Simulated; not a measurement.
# Ca2Si3: one candidate structure

Where does Ca2Si3 go from the start given, A-type sesquioxide type (P-3m1, No. 164)?

Computed with an electronic-structure code (DFT PBE, scalar-relativistic, plane waves, PAW, unless a step's input says otherwise).

## 1. The structure to begin with

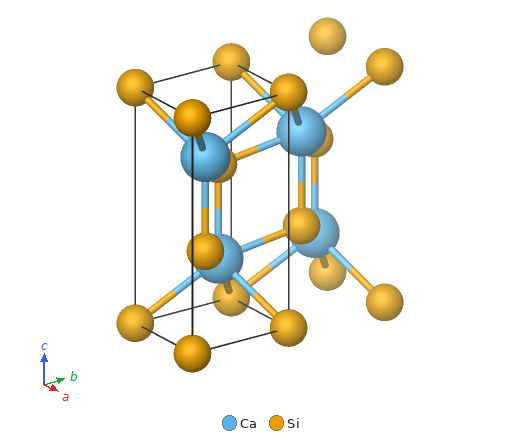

Start, viewed slightly off an axis; calcium blue, silicon amber. 1×2×1 cells are drawn. Atoms on the faces are drawn again on the opposite ones.

As a file:

```
CELL_PARAMETERS angstrom
4.18635 0.00000 0.00000
-2.09317 3.62548 0.00000
0.00000 0.00000 6.51328
ATOMIC_POSITIONS crystal
Ca 0.33333 0.66667 0.24500
Ca 0.66667 0.33333 0.75500
Si 0.00000 0.00000 0.00000
Si 0.33333 0.66667 0.64500
Si 0.66667 0.33333 0.35500
```

## 2. Quick check of gap, pressure and forces

Input file input.yaml:

```yaml
crystal:
  lattice:
    - [4.1863487332, 0.0, 0.0]
    - [-2.0931743666, 3.625484352, 0.0]
    - [0.0, 0.0, 6.5132786128]
  atoms:
    - { symbol: Ca, position: [0.3333333333, 0.6666666667, 0.245] }
    - { symbol: Ca, position: [0.6666666667, 0.3333333333, 0.755] }
    - { symbol: Si, position: [0.0, 0.0, 0.0] }
    - { symbol: Si, position: [0.3333333333, 0.6666666667, 0.645] }
    - { symbol: Si, position: [0.6666666667, 0.3333333333, 0.355] }
basis:
  ecutwfc: 420
kpoints:
  mp_grid: { grid: [6, 6, 4] }
hamiltonian:
  xc: pbe
scf:
  occupations: { method: gaussian, width: 0.1 }
  lower_state_search: "off"
output:
  forces: true
  stress: true
  eigenvalues: true
```

The run is started by

```
> dft run input.yaml --threads 1 --pin off --max-ram 2560MiB --backend cpu --events-out ev --progress --plain --runs-dir out
```

Standard output, shortened:

```text
[...]
SCF converged after 7 iterations
Free energy (F): -5537.264736 eV
[...]
E sigma→0 (E₀):  -5537.256207 eV
Entropy (-TS):   -0.017058 eV (-3.412 meV/atom)
Fermi energy:    8.133479 eV
[...]
--- Forces (eV/Å), atoms counted from 1 ---
  atom   1  Ca    -0.00000000     0.00000000    -2.73236121
  atom   2  Ca     0.00000000    -0.00000000     2.73236121
  atom   3  Si    -0.00000000     0.00000000     0.00000000
  atom   4  Si     0.00000000    -0.00000000    -0.48319614
  atom   5  Si     0.00000000     0.00000000     0.48319614
[...]
--- Stress (GPa, compression-positive) ---
       23.804108       0.000000      -0.000000
       -0.000000      23.804108      -0.000000
       -0.000000      -0.000000       4.077119
  P = ⅓ Tr σ = 17.2284 GPa (172.284 kbar)
--- Band table (eV; the first three rows and the last of 24) ---
  k-point 0: bands = ["-31.2709", "-31.2566", "-12.6115", "-12.4903", "-12.4903", "-12.4612", "-12.4612", "-12.4124", "-1.2885", "1.6003", "1.8330", "7.1103", "7.1103", "7.1662", "7.1662", "7.7675", "8.5731", "10.4956", "10.4956", "10.6849", "10.6849"]
[...]
```

Run time: 4.1 s. Hardware: 1 thread of Arm Neoverse V1, shared host; peak memory 0.34 GiB.

The probe gives pressure 17.2 GPa, largest force 2.73 eV/Å, gap on this mesh none (metal). Stress or forces are large, so a loose relaxation on a coarse mesh comes first.

(Part 1 of 3 ends here.)
